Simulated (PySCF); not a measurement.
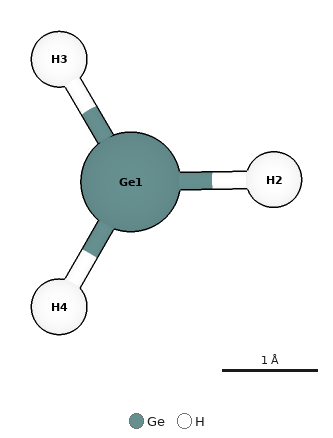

*The input geometry (ball-and-stick view, seen on its broad side; atoms are numbered from 1 in the order of the input). Sticks mark near contacts.*

Bond lengths as drawn: Ge–H 1.52 Å.

## Frequency calculation, with input and output: GeH₃

- system: GeH₃, multiplicity 2
- method: UKS-based PBE0, Ge def2-TZVP, H def2-TZVP; non-relativistic Hamiltonian; density fitting (PySCF 2.14.0)

The input:
```python
from pyscf import gto, scf, dft
mol = gto.M(atom='''
Ge    -0.000000    -0.000000     0.000000
H      1.517518    -0.000000     0.000000
H     -0.758759     1.314209     0.000000
H     -0.758759    -1.314209     0.000000''',
    basis={'Ge': 'def2-TZVP', 'H': 'def2-TZVP'},
    charge=0, spin=1)
mf = dft.UKS(mol, xc='PBE0')
mf.grids.atom_grid = (75, 302)
aux = {'Ge': 'def2-universal-JKFIT', 'H': 'def2-universal-JKFIT'}
mf = mf.density_fit(auxbasis=aux)
mf.conv_tol = 1e-09
mf.diis_space = 10
mf.max_cycle = 60
mf.verbose = 4
mf.kernel()
```

The script is an equivalent of the set-up of the self-consistent field. The run itself was carried out by a driver, which started from the orbitals of the step before it where there was one and computed the further properties.

Launch command:
```bash
OMP_NUM_THREADS=2 python axn.py task.json out
```

Log:
```
init E= -2078.4721562307
  alpha nocc = 18  HOMO = -0.199350935539753  LUMO = 0.0171700120366935
  beta  nocc = 17  HOMO = -0.37079028065412  LUMO = -0.0731387712274589
  HOMO = -0.19935093554  LUMO = -0.0731387712275  gap/eV = 3.43441
cycle= 1 E= -2078.4721562307  delta_E= -3.18e-12  |g|= 3.11e-07  |ddm|= 3e-07
  alpha nocc = 18  HOMO = -0.199350893792979  LUMO = 0.0171700376806001
  beta  nocc = 17  HOMO = -0.370790231053372  LUMO = -0.0731387345394623
  HOMO = -0.199350893793  LUMO = -0.0731387345395  gap/eV = 3.43441
Extra cycle  E= -2078.4721562307  delta_E= 7.28e-12  |g|= 3.81e-07  |ddm|= 2.84e-07
converged SCF energy = -2078.4721562307  <S^2> = 0.75551276  2S+1 = 2.0055052
```

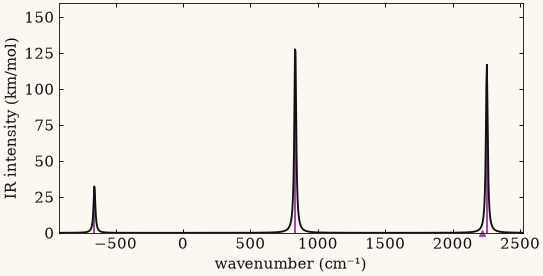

*Harmonic infrared spectrum, unscaled: sticks (degenerate modes added up, dark ones marked on the axis) with a Lorentzian envelope of 16 cm⁻¹ full width, scaled to the tallest stick; imaginary modes are drawn at negative wavenumbers.*

6 modes from 656i to 2253 cm⁻¹, 1 imaginary beyond 8i (656i cm⁻¹): a first-order saddle point, if the geometry is stationary. The strongest line is at 833 cm⁻¹ (128 km/mol). All modes, in cm⁻¹ (km/mol): 656i (31), 833 (64), 833 (64), 2218 (0.0), 2253 (56), 2253 (56).

Key numbers:

- outcome: converged
- total energy: −2078.472156 hartree
- ⟨S²⟩: 0.756
- zero-point energy: 0.019112 hartree
- dipole moment: 0.00 D
- wavenumbers, lowest and highest: 656i and 2253 cm⁻¹
- hardware: 2 threads of Arm Neoverse V2, 24 GiB of memory available, shared host
- wall time: 12 s (CPU time 20 s)
- peak memory: 0.81 GiB
